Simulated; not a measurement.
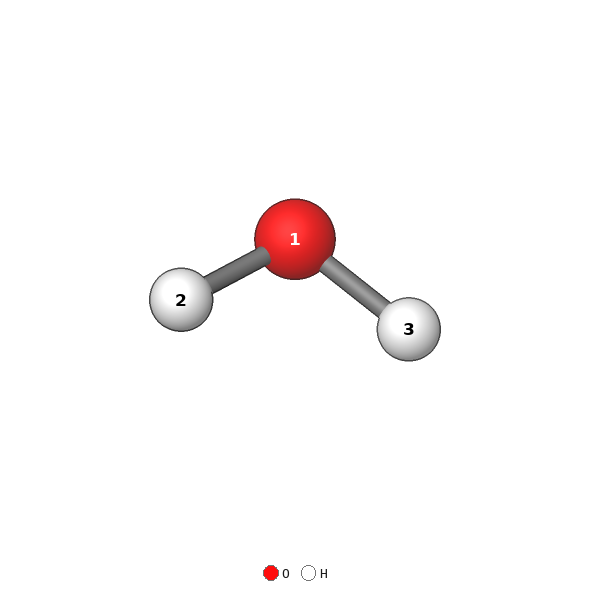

Numbered structure. Computed geometry: PBE0-D4/def2-TZVP optimisation.

Which atoms are bonded, and how long are the bonds?

```csv
bond,length (Å)
O1–H2,0.960
O1–H3,0.960
```

Timing: the PBE0-D4/def2-TZVP relaxation behind this (3 atoms in its input) took 0.35 s on 8 threads of Arm Neoverse V2. The host was shared, so the time is rough. The program was a development build.
